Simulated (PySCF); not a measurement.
**quartet CH4N at 4 levels**

We compute a comparison of 4 runs (UHF/STO-3G, UB3LYP/6-31G*, U-wB97M-V/def2-TZVP, USCS-MP2/def2-TZVP) of quartet CH4N. 

The calculation is run with PySCF 2.14.0.

1 further run of the same task is left out (set aside as unsound or not needed).

### Step 1. The molecule

CH4N has 6 atoms, charge 0, and is taken as a quartet. SMILES of the parent species: `[CH2]N`. The shape is that of a PBE0-D4/def2-TZVP optimisation. This is one conformer, not always the lowest. That shape belongs to the parent species and isn't relaxed for this state.

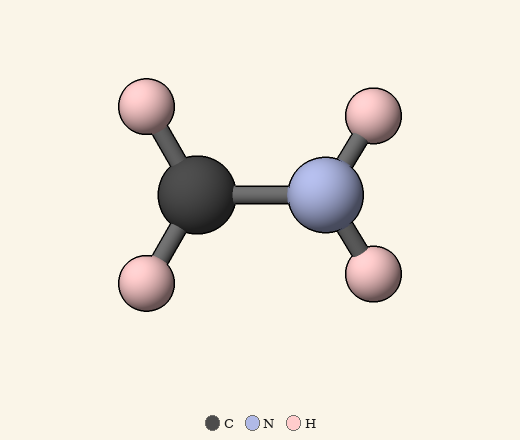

Viewed from a chosen angle; carbon dark grey, nitrogen light blue, hydrogen pink.

### Step 2. The energy at UHF/STO-3G (run 1)

The input, run.py:

```python
from pyscf import gto

system = gto.Mole()
system.atom = '''
C     -0.604523    -1.079790    -0.369252
N      0.696175     1.028767     0.480179
H     -2.429243    -1.441861     0.477345
H      0.520053    -2.669994    -0.989461
H      2.268427     1.471341    -0.499644
H     -0.371331     2.570594     0.813338
'''
system.spin = 3
system.verbose = 3
system.max_memory = 1860
system.basis = 'sto-3g'
system.unit = 'bohr'
system.build()

mf = system.UHF()
mf.conv_tol = 1e-10
mf.kernel()
if not mf.converged:
    mf = mf.newton().run(mf.mo_coeff, mf.mo_occ)

e_tot = mf.e_tot
print('E = %.10f Eh' % e_tot)
```

Command:

```sh
$ OMP_NUM_THREADS=1 python run.py
```

Standard output:

```text
WARN: HOMO 0.491574336624161 >= LUMO -0.316553979652443

WARN: HOMO 0.175572232254229 >= LUMO 0.145879875251725

WARN: HOMO 0.168427243163762 >= LUMO 0.155125543131114

WARN: HOMO 0.164368327599808 >= LUMO 0.153192731569057

WARN: HOMO 0.163649408630503 >= LUMO 0.153640566740814

WARN: HOMO 0.163663902609151 >= LUMO 0.153221354629746

WARN: HOMO 0.163615779418297 >= LUMO 0.152738122224288

WARN: HOMO 0.163639796116713 >= LUMO 0.152335402828458

WARN: HOMO 0.163652213175138 >= LUMO 0.152196721229814

WARN: HOMO 0.163652442563883 >= LUMO 0.152209207961769

WARN: HOMO 0.163650013164025 >= LUMO 0.152206295213597

WARN: HOMO 0.16365165466048 >= LUMO 0.152206756417683

WARN: HOMO 0.163651316218699 >= LUMO 0.152205945908219

WARN: HOMO 0.16365176061725 >= LUMO 0.152206645861947

WARN: HOMO 0.163651194754906 >= LUMO 0.152206127459037

WARN: HOMO 0.163651205905023 >= LUMO 0.152206585858053

WARN: HOMO 0.163651333337317 >= LUMO 0.152206390371938

WARN: HOMO 0.163651342471665 >= LUMO 0.152206329134959

converged SCF energy = -92.914724166845  <S^2> = 3.7666676  2S+1 = 4.0083252
E = -92.9147241668 Eh
```

Run time: 0.66 s. Hardware: 1 thread of Arm Neoverse V2, shared host; peak memory 0.12 GiB.

### Step 3. The energy at UB3LYP/6-31G(d) (spherical functions) (run 2)

The input, job.py:

```python
from pyscf import gto, dft

system = gto.M(
    atom='''
C     -0.604523    -1.079790    -0.369252
N      0.696175     1.028767     0.480179
H     -2.429243    -1.441861     0.477345
H      0.520053    -2.669994    -0.989461
H      2.268427     1.471341    -0.499644
H     -0.371331     2.570594     0.813338
''',
    max_memory=1860,
    verbose=4,
    basis='6-31g*',
    spin=3,
    unit='bohr',
)

mf = dft.UKS(system, xc='b3lyp')
mf.grids.level = 5
mf.conv_tol = 1e-10
mf.kernel()
if not mf.converged:
    mf = mf.newton().run(mf.mo_coeff, mf.mo_occ)

e_tot = mf.e_tot
print('E(%s) = %.9f' % ('B3LYP', e_tot))
```

Command:

```sh
$ OMP_NUM_THREADS=1 python job.py
```

Standard output:

```text
PySCF version 2.14.0

[... 61 lines left out ...]
[... the frontier-level lines of each cycle are left out ...]
[... 11 lines left out ...]
[... 11 lines left out ...]
[... 11 lines left out ...]
[... 1 line left out ...]
cycle= 8 E= -94.8844522697031  delta_E= -9.32e-09  |g|= 3.43e-05  |ddm|= 0.0013


cycle= 9 E= -94.8844522707525  delta_E= -1.05e-09  |g|= 6.04e-06  |ddm|= 0.000286


cycle= 10 E= -94.8844522708268  delta_E= -7.43e-11  |g|= 1.62e-06  |ddm|= 6.71e-05


Extra cycle  E= -94.8844522708306  delta_E= -3.84e-12  |g|= 6.85e-07  |ddm|= 4.66e-06
converged SCF energy = -94.8844522708306  <S^2> = 3.7548237  2S+1 = 4.0024111
E(B3LYP) = -94.884452271
```

It took 6.6 s on 1 thread of Arm Neoverse V2, shared host; peak memory 0.24 GiB.

Run 3 isn't shown in full; the table further down has it.

### Step 4. The energy at USCS-MP2/def2-TZVP (run 4)

The input, input.py:

```python
from pyscf import gto, scf, mp

mol = gto.Mole()
mol.atom = '''
C   -0.319900  -0.571400  -0.195400
N    0.368400   0.544400   0.254100
H   -1.285500  -0.763000   0.252600
H    0.275200  -1.412900  -0.523600
H    1.200400   0.778600  -0.264400
H   -0.196500   1.360300   0.430400
'''
mol.basis = 'def2-tzvp'
mol.verbose = 3
mol.spin = 3
mol.charge = 0
mol.max_memory = 1860
mol.build()

calc0 = scf.UHF(mol)
calc0.conv_tol = 1e-10
calc0.kernel()
if not calc0.converged:
    calc0 = calc0.newton().run(calc0.mo_coeff, calc0.mo_occ)

pt = mp.MP2(calc0, frozen=2).run()
e_final = calc0.e_tot + 1.2 * pt.e_corr_os + pt.e_corr_ss / 3
print(f'total energy: {e_final:.8f} hartree')
```

Command:

```sh
$ OMP_NUM_THREADS=1 python input.py
```

Standard output:

```text
WARN: HOMO 0.102426432422099 >= LUMO -0.376202273116746

WARN: HOMO -0.13828612862828 >= LUMO -0.173059465659264

converged SCF energy = -94.3901858490557  <S^2> = 3.7663606  2S+1 = 4.0081719
E(UMP2) = -94.6998619758788  E_corr = -0.309676126823077
E(SCS-UMP2) = -94.697434920334  E_corr = -0.307249071278268
total energy: -94.69743492 hartree
```

Run time: 2.3 s. Hardware: 1 thread of Arm Neoverse V2, shared host; peak memory 0.19 GiB.

### Step 5. All runs side by side

| run | level | integration grid | nlc grid | energy (Eh) | dipole moment (D) of the reference | ⟨S²⟩ | wall time |
| --- | --- | --- | --- | --- | --- | --- | --- |
| 1 | UHF/STO-3G | – | – | -92.914724 | 0.77 | 3.767 | 0.66 s |
| 2 | UB3LYP/6-31G* (spherical functions) | 5 | – | -94.884452 | 1.96 | 3.755 | 6.6 s |
| 3 | U-wB97M-V/def2-TZVP | 5 | 1 | -94.896219 | 2.64 | 3.754 | 74 s |
| 4 | USCS-MP2/def2-TZVP | – | – | -94.697435 | 3.03 | 3.766 | 2.3 s |

### Step 6. Outcome

```
                                                         quantity         value
                                              run 4: total energy  -94.69743 Eh
                      run 4: dipole moment (Hartree–Fock density)        3.03 D
run 4: HOMO energy (Hartree–Fock orbitals) (highest over α and β)      -3.09 eV
 run 4: LUMO energy (Hartree–Fock orbitals) (lowest over α and β)      -1.37 eV
               run 4: correlation energy (2 core orbitals frozen)    -307.2 mEh
                         run 4: ⟨S²⟩ of the reference determinant         3.766
```

In words: Over runs 1, 2, 3 the dipole moment (its size) runs from 0.77 D (UHF/STO-3G) to 2.64 D (U-wB97M-V/def2-TZVP). The two ends differ in method and basis. Totals of different functionals can't be ranked against each other. In run 1 the basis is minimal, so the values are rough. All runs together took 83 s, the longest 74 s.
